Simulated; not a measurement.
## Single-point calculation, with input and output: CmP

- system: CmP (Fm-3m, 2 atoms in the cell)
- method: DFT PBE+U, scalar-relativistic, plane waves, PAW, Ueff = 4 eV on Cm f, spin-polarised

The structure was built on a prototype by a generator; it need not be a known phase. Figures and captions count atoms from 1; the log counts them from 0 in places.

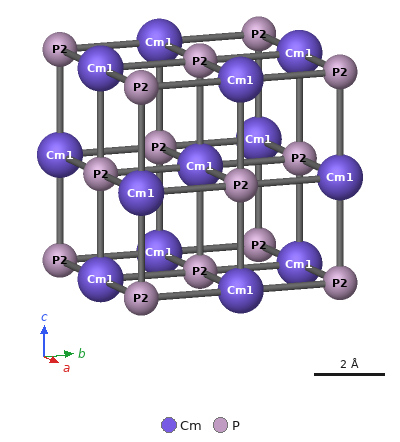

Figure 1. The structure as given in the input (ball-and-stick view of the cell 4 times as large as that of the calculation, set on its symmetry axes, seen slightly off an axis; atoms are numbered from 1 in the order of the input). Near neighbours in the crystal (not all of them lie inside the picture): Cm has 6 P at 3.07 Å; P has 6 Cm at 3.07 Å.

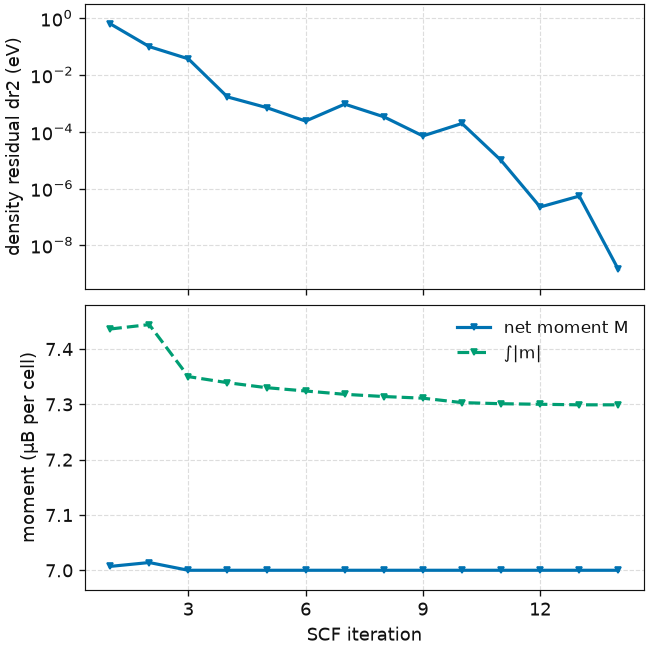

Figure 2. Convergence of the self-consistent field: density residual dr2 and magnetic moment against the SCF iteration. The residual falls unevenly and jumps up by a factor of two or more 3 times on the way down. The net moment stays at 7.0 μB per cell.

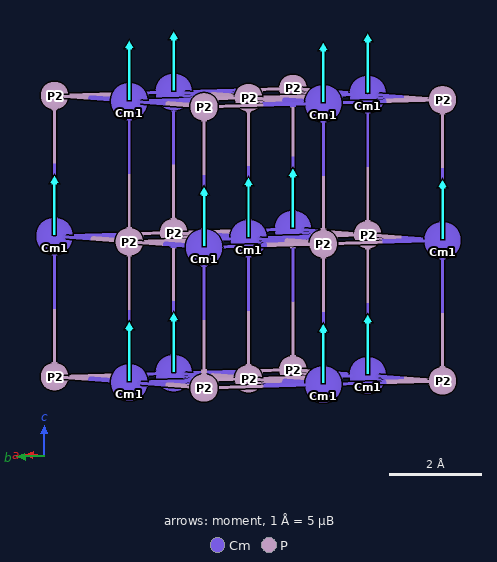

Figure 3. Magnetic moments of the sites as teal arrows (ball-and-stick view of the cell 4 times as large as that of the calculation, set on its symmetry axes, seen at an oblique angle; atoms are numbered from 1 in the order of the input); small moments hardly show. The run is collinear, so the axis drawn is arbitrary. Site moments: Cm1 (6.90 μB); P2 (−0.14 μB). They are counted near the atoms and needn't add up to the moment of the cell.

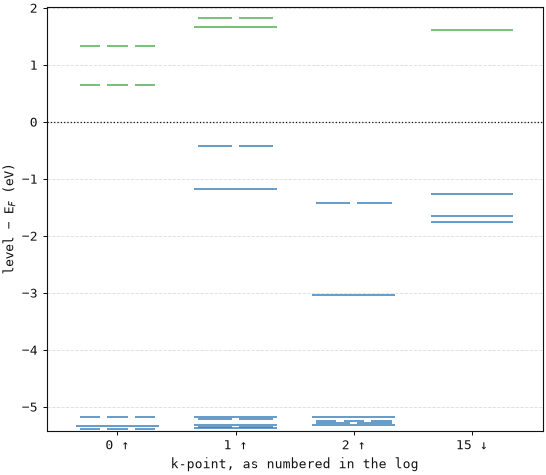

Figure 4. Kohn–Sham levels near the Fermi level (dotted) at the few k-points that the log prints; levels within 0.02 eV of each other stand side by side. The system is metallic on the full mesh.

The input that produced these results follows, with the program's output.

## Input file
```yaml
crystal:
  lattice:
    - [0.0, 3.0739977557, 3.0739977557]
    - [3.0739977557, 0.0, 3.0739977557]
    - [3.0739977557, 3.0739977557, 0.0]
  atoms:
    - { symbol: Cm, position: [0.5, 0.5, 0.5], spin: 7.61 }
    - { symbol: P, position: [0.0, 0.0, 0.0], spin: -0.16 }
basis:
  ecutwfc: 420
kpoints:
  mp_grid: { grid: [6, 6, 6] }
hamiltonian:
  xc: pbe
  hubbard: { sites: [{ species: Cm, l: f, u_eff: 4.0 }] }
scf:
  occupations: { method: gaussian, width: 0.1 }
  lower_state_search: "off"
output:
  forces: true
  stress: true
  eigenvalues: true
  hubbard: { sites: [{ species: Cm, l: f }] }
  populations: true
magnetization:
  spin_polarized: true
```

Run as:
```bash
dft run input.yaml --threads 4 --pin off --max-ram 10240MiB --backend cpu --events-out ev --progress --plain --runs-dir out
```

## The program's output
```
Cm: projections on atomic orbitals take those of the free atom [Xe 4f14 5d10] 5f7 6s2 6p6 6d1 7s2, of charge +0.00 (hamiltonian.pseudopotentials.projection_atoms); the dataset's partial waves leave at most 1.5e-4 of an orbital's norm unspanned inside its sphere
P: projections on atomic orbitals take those of the free atom [Ne] 3s2 3p3, of charge +0.00 (hamiltonian.pseudopotentials.projection_atoms); the dataset's partial waves leave at most 1.0e-7 of an orbital's norm unspanned inside its sphere
Engine: dft, x86_64-unknown-linux-gnu
Pseudopotentials: kind: paw
Pseudopotential: Cm, paw, valence charge 18, recommended cutoff 420 eV (normal), Cm.paw
Pseudopotential: P, paw, valence charge 5, recommended cutoff 420 eV (normal), P.paw
Functional definition: PBE
  parameter kappa = 0.804
  parameter beta = 0.06672455060314922
  exchange = pbe_x(kappa = kappa, mu = beta*pi^2/3)
  correlation = pbe_c(beta = beta)
Crystal: 2 atoms, lattice volume = 58.095 Å³
Basis set: ecut = 420 eV, 1139 PW (Γ), exchange–correlation on 60×60×60 points (8 copies of the dense FFT grid, shifted against one another)
Bands: 20, of which v1, the nominal top of the filled ones, is band 12 counted from 1 (11 counted from 0)
Symmetry: 48 space group operations
Space group: Fm-3m (ITA 225), of the structure as read, at distance tolerance 3.9e-5 Å
Magnetic group: BNS 225.116 (UNI 1618), of the structure as read, at distance tolerance 3.9e-5 Å
k-points: 16 of 216
Non-local potential: Cm, projectors of the file, l = 0: 3, l = 1: 2, l = 2: 2, l = 3: 3
Non-local potential: P, projectors of the file, l = 0: 2, l = 1: 2, l = 2: 2
PAW form: soft (Blöchl's): semilocal exchange-correlation on the pseudo side does not see the compensation charge
PAW one-centre angular grid: Cm, 590 points (default); XC on 64 Gauss nodes
PAW one-centre angular grid: P, 110 points (default); XC on 64 Gauss nodes
Initial density: superposition of atomic densities (chi_scale 0.1, normalization cell, long waves kept (reshape's long-wave potential 0.00 eV rms))
Starting moments: Σ|m| = 7.77 μB on 2 of 2 sites
Initial wavefunctions: pseudopotential atomic-orbital guess
Functional: x = pbe(κ = 0.804, μ = 0.2195149727645171), c = pbe(β = 0.06672455060314922)
iter 1 solved again at ethr=2.84e-3 eV; its pass at ethr=3.10e-3 eV (dr2=6.53e-1 eV) is discarded
SCF iter   1: F=—  HF=-16950.840136 eV  |F-HF|=—  |Δ(HF+E_count)|=         —  Δρ=1.15e-1 (↑1.05e-1 ↓1.15e-1)  dr2=6.44e-1  dr2_m=6.41e0  M=7.007 μB ∫|m|=7.436 μB  β_m=0.30  ethr=2.84e-3  ⟨swp⟩=1.0  Hψ=3953  notcnv=0
preconditioner: auto → none  [insulator: Δε(μ)=0.112 eV  Ē_g=12.220 eV  σ=0.100 eV  W_gap=0.57  n_scr=14 (ndim 8)  ℏωp=22.3 eV  f_vac=0.000  D(μ)=0.22/eV (n_scr^D=0)  ε∞_Penn≈4.3]
SCF iter   2: F=—  HF=-16951.443368 eV  |F-HF|=—  |Δ(HF+E_count)|=   6.03e-1  Δρ=8.01e-2 (↑7.90e-2 ↓8.01e-2)  dr2=1.01e-1  dr2_m=3.34e0  M=7.014 μB ∫|m|=7.444 μB  β_m=1.00  ethr=2.80e-3  ⟨swp⟩=2.8  Hψ=1157  notcnv=0
SCF iter   3: F=—  HF=-16950.504680 eV  |F-HF|=—  |Δ(HF+E_count)|=   9.39e-1  Δρ=7.96e-3 (↑7.72e-3 ↓7.96e-3)  dr2=3.74e-2  dr2_m=1.98e-2  M=7.000 μB ∫|m|=7.350 μB  β_m=0.30  ethr=4.41e-4  ⟨swp⟩=2.7  Hψ=1664  notcnv=0  defer=34
SCF iter   4: F=—  HF=-16951.332753 eV  |F-HF|=—  |Δ(HF+E_count)|=   8.28e-1  Δρ=4.53e-3 (↑3.05e-3 ↓4.53e-3)  dr2=1.70e-3  dr2_m=7.48e-3  M=7.000 μB ∫|m|=7.339 μB  β_m=0.30  ethr=1.63e-4  ⟨swp⟩=2.0  Hψ=1207  notcnv=0  defer=34
SCF iter   5: F=—  HF=-16951.807940 eV  |F-HF|=—  |Δ(HF+E_count)|=   4.75e-1  Δρ=3.32e-3 (↑3.32e-3 ↓2.22e-3)  dr2=7.17e-4  dr2_m=4.00e-3  M=7.000 μB ∫|m|=7.330 μB  β_m=0.30  ethr=7.40e-6  ⟨swp⟩=2.5  Hψ=1072  notcnv=0  defer=34
SCF iter   6: F=—  HF=-16952.022063 eV  |F-HF|=—  |Δ(HF+E_count)|=   2.14e-1  Δρ=2.11e-3 (↑2.11e-3 ↓1.42e-3)  dr2=2.39e-4  dr2_m=1.58e-3  M=7.000 μB ∫|m|=7.324 μB  β_m=0.30  ethr=3.12e-6  ⟨swp⟩=2.5  Hψ=1256  notcnv=0  defer=34
SCF iter   7: F=—  HF=-16952.126210 eV  |F-HF|=—  |Δ(HF+E_count)|=   1.04e-1  Δρ=2.22e-3 (↑2.22e-3 ↓8.21e-4)  dr2=9.47e-4  dr2_m=1.03e-3  M=7.000 μB ∫|m|=7.318 μB  β_m=0.30  ethr=1.04e-6  ⟨swp⟩=2.5  Hψ=989  notcnv=0  defer=34
SCF iter   8: F=—  HF=-16952.174702 eV  |F-HF|=—  |Δ(HF+E_count)|=   4.85e-2  Δρ=1.32e-3 (↑1.32e-3 ↓5.36e-4)  dr2=3.39e-4  dr2_m=4.20e-4  M=7.000 μB ∫|m|=7.314 μB  β_m=0.30  ethr=1.04e-6  ⟨swp⟩=2.0  Hψ=1119  notcnv=0  defer=34
Mixer restart at iter 8: flushing history
spin-set hold released at iteration 8 (site moments contracting): the magnetisation degrees of freedom join the quasi-Newton model from the next iteration; the mixer history was flushed
SCF iter   9: F=—  HF=-16952.198267 eV  |F-HF|=—  |Δ(HF+E_count)|=   2.36e-2  Δρ=7.31e-4 (↑7.31e-4 ↓4.22e-4)  dr2=7.16e-5  dr2_m=1.58e-4  M=7.000 μB ∫|m|=7.311 μB  β_m=0.63  ethr=1.04e-6  ⟨swp⟩=2.0  Hψ=965  notcnv=0  defer=34
SCF iter  10: F=—  HF=-16952.221651 eV  |F-HF|=—  |Δ(HF+E_count)|=   2.34e-2  Δρ=2.62e-4 (↑2.16e-4 ↓2.62e-4)  dr2=1.97e-4  dr2_m=4.42e-6  M=7.000 μB ∫|m|=7.303 μB  β_m=0.53  ethr=3.11e-7  ⟨swp⟩=3.0  Hψ=1268  notcnv=0  defer=34
SCF iter  11: F=—  HF=-16952.221617 eV  |F-HF|=—  |Δ(HF+E_count)|=   3.34e-5  Δρ=1.42e-4 (↑1.42e-4 ↓6.94e-5)  dr2=9.85e-6  dr2_m=5.58e-6  M=7.000 μB ∫|m|=7.301 μB  β_m=0.55  ethr=3.11e-7  ⟨swp⟩=2.0  Hψ=971  notcnv=0  defer=34
SCF iter  12: F=—  HF=-16952.221625 eV  |F-HF|=—  |Δ(HF+E_count)|=   7.80e-6  Δρ=6.10e-5 (↑6.10e-5 ↓5.33e-5)  dr2=2.24e-7  dr2_m=1.68e-6  M=7.000 μB ∫|m|=7.300 μB  β_m=0.77  ethr=4.28e-8  ⟨swp⟩=2.6  Hψ=955  notcnv=0  defer=34
SCF iter  13: F=—  HF=-16952.221629 eV  |F-HF|=—  |Δ(HF+E_count)|=   4.13e-6  Δρ=2.59e-5 (↑2.59e-5 ↓6.68e-6)  dr2=5.43e-7  dr2_m=1.12e-7  M=7.000 μB ∫|m|=7.299 μB  β_m=0.66  ethr=4.35e-10  ⟨swp⟩=9.6  Hψ=3286  notcnv=0
SCF iter  14: F=-16952.221629 eV  HF=-16952.221629 eV  |F-HF|=5.62e-8  |Δ(HF+E_count)|=   6.53e-8  Δρ=7.61e-6 (↑7.61e-6 ↓6.72e-6)  dr2=1.41e-9  dr2_m=2.71e-8  M=7.000 μB ∫|m|=7.299 μB  ethr=4.35e-10  ⟨swp⟩=2.7  Hψ=2223  notcnv=0
SCF 1 converged in 14 iterations: F = -16952.221629 eV  dr2 = 1.41e-9
  greatest PAW one-centre occupation: 0.994 electrons in one spin orbital (limit 2), on the Cm atom at site 0 (counted from 0), in its partial waves of l = 0
SCF converged after 14 iterations
Magnetization: 7.0002 μB (15.0001 up, 7.9999 down)
Absolute magnetization: 7.2988 μB (∫|ρ↑−ρ↓|, with the PAW one-centre terms)
Spin contamination: 0.0454 ħ² per cell (⟨S²⟩ above its minimum at these occupations)
Per-site moments (μB) at R_I (Å): [(6.895269796254522, 1.26802407422625), (-0.14357063012865506, 1.26802407422625)]
Free energy (F): -16952.221629 eV
Harris-Foulkes:  -16952.221629 eV  (|F-HF|=5.62e-8)
Internal energy: -16952.219611 eV  (E = F + TS)
E sigma→0 (E₀):  -16952.220620 eV
Entropy (-TS):   -0.002018 eV (-1.009 meV/atom)
Fermi energy:    9.496721 eV
--- Per-component energies (eV) ---
  E_band       = -69.793046
  E_kinetic    = 418.775474
  E_local      = -2190.964129  (includes V_loc(G=0)·N_el)
  E_nonlocal   = 816.425494
  E_hartree    = 817.798863
  E_xc         = -234.945406
  E_vxc        = -249.483436  (∫ρ·V_xc dr)
  E_hubbard    = 0.156024  (on-site DFT+U / exact-exchange correction)
  E_vhub       = -13.801025  (the Hubbard potential's part of the band-sum identity)
  E_paw        = -14475.883261  (= ΣΔE_a)
  E_vpaw       = -486.341838  (= ΣTr[D̂ρ^β])
  E_aug_tail   = 0.000004  (compensation charges beyond the density's cutoff)
  E_ewald      = -2103.582673
  E_smearing   = -0.002018  (= −TS)
  E_closure    = -0.000000  (closes the sum)
  Σ components = -16952.221629   (vs F -16952.221629, Δ=0.00e0)
--- Forces (eV/Å), atoms counted from 1 ---
  atom   1  Cm     0.00000000     0.00000000    -0.00000000
  atom   2  P     -0.00000000     0.00000000    -0.00000000
  max |Σ_I F_I| component: 6.23e-29 eV/Å
--- Stress (GPa, compression-positive) ---
       -9.563115      -0.000000      -0.000000
       -0.000000      -9.563115      -0.000000
       -0.000000       0.000000      -9.563115
  P = ⅓ Tr σ = -9.5631 GPa (-95.631 kbar)
--- Band table (eV; the first three rows and the last of 32) ---
  k-point 0 ↑: bands = ["-42.6236", "-12.3584", "-12.3584", "-12.3584", "-0.2195", "4.1165", "4.1165", "4.1165", "4.1680", "4.3129", "4.3129", "4.3129", "10.1518", "10.1518", "10.1518", "10.8323", "10.8323", "10.8323", "11.5130", "11.5667"]
  k-point 1 ↑: bands = ["-42.6230", "-12.4029", "-12.3632", "-12.3632", "0.0512", "4.1191", "4.1500", "4.1500", "4.1878", "4.2861", "4.2861", "4.3141", "8.3280", "9.0740", "9.0740", "11.1573", "11.3138", "11.3138", "13.0083", "13.0083"]
  k-point 2 ↑: bands = ["-42.6217", "-12.4899", "-12.3727", "-12.3727", "0.6668", "4.1830", "4.2120", "4.2120", "4.2411", "4.2488", "4.2488", "4.3164", "6.4650", "8.0741", "8.0741", "11.8516", "12.3850", "12.3850", "14.8805", "15.2042"]
  k-point 15 ↓: bands = ["-38.7675", "-9.7331", "-9.6709", "-9.6482", "0.7145", "7.7454", "7.8423", "8.2299", "11.1062", "12.0137", "12.1598", "12.1883", "12.1885", "12.2942", "12.3716", "12.8292", "13.2318", "14.3425", "15.1426", "15.5850"]
Occupation matrices written to [file]
--- Löwdin populations: 2 sites ---
  site symbol       q [e]    m [muB]
     0     Cm     17.4963     7.2001
     1      P      5.4598    -0.2080
  spilling = 0.001907 (of n_electrons = 23.000000)
--- Occupation matrices: 1 shell (run DFT+U table (all-electron-ortho-atomic); ε = 9.29e-3) ---
  Cm0 f_5F: site group Oh (m-3m)
  Cm0 f_5F up     Tr n = 6.9888  λ = 0.997 0.997 0.997 0.999 0.999 0.999 0.999  [7× z3 0.14 (T1u 0.43) T1u(0.43)]
  Cm0 f_5F dn     Tr n = 0.0678  λ = 0.000 0.006 0.006 0.006 0.017 0.017 0.017  [4× z(x2-y2) 0.25 (T2u 0.75) T2u(0.75) | 3× z3 0.33 (T1u 1.00) T1u(1.00)]
  Tr n, λ and their labels are of the run-group-symmetrised matrices; stabiliser: 48 of 96 elements of G0×{1,Θ} (closed), max defect 3.9e-15 at τ = 2.0e-3
```

## File populations.tsv
```
# site	symbol	l	j	q_up	q_dn
# orbitals = lowdin
# n_electrons = 23.000000
# spilling = 0.001907
# projection_atom_Cm: [Xe 4f14 5d10] 5f7 6s2 6p6 6d1 7s2
# projection_atom_P: [Ne] 3s2 3p3
0	Cm	0_6S	-	0.988452	0.990539
0	Cm	0_7S	-	0.268845	0.244240
0	Cm	1_6P	-	2.993325	2.991771
0	Cm	2_6D	-	1.108106	0.851201
0	Cm	3_5F	-	6.989470	0.070372
1	P	0_3S	-	0.752303	0.764069
1	P	1_3P	-	1.873587	2.069867
```

## Key numbers

```json
{"quantity": "outcome", "value": "converged"}
{"quantity": "space group (tolerance 0.01 Å)", "value": "Fm-3m (225)"}
{"quantity": "electrons treated", "value": "23"}
{"quantity": "free energy", "value": "−16952.2216 eV"}
{"quantity": "Fermi energy", "value": "9.497 eV"}
{"quantity": "gap on the k-point mesh", "value": "none (metallic)"}
{"quantity": "net moment of the cell", "value": "7.00 μB"}
{"quantity": "integrated absolute moment", "value": "7.30 μB"}
{"quantity": "pressure", "value": "−9.56 GPa"}
{"quantity": "largest force (length of the vector)", "value": "under 0.001 eV/Å"}
{"quantity": "hardware", "value": "4 threads of Intel Xeon (Granite Rapids), 176 GiB of memory available, shared host"}
{"quantity": "wall time", "value": "1.1 s (CPU time 3.1 s)"}
{"quantity": "peak memory", "value": "0.42 GiB"}
```

## Remarks

The electronic state found may not be the lowest one. DFT+U on an f shell has many self-consistent states, and spin–orbit coupling is left out here. The cell is under a tension of 9.6 GPa at this level, so it is not at its equilibrium volume.
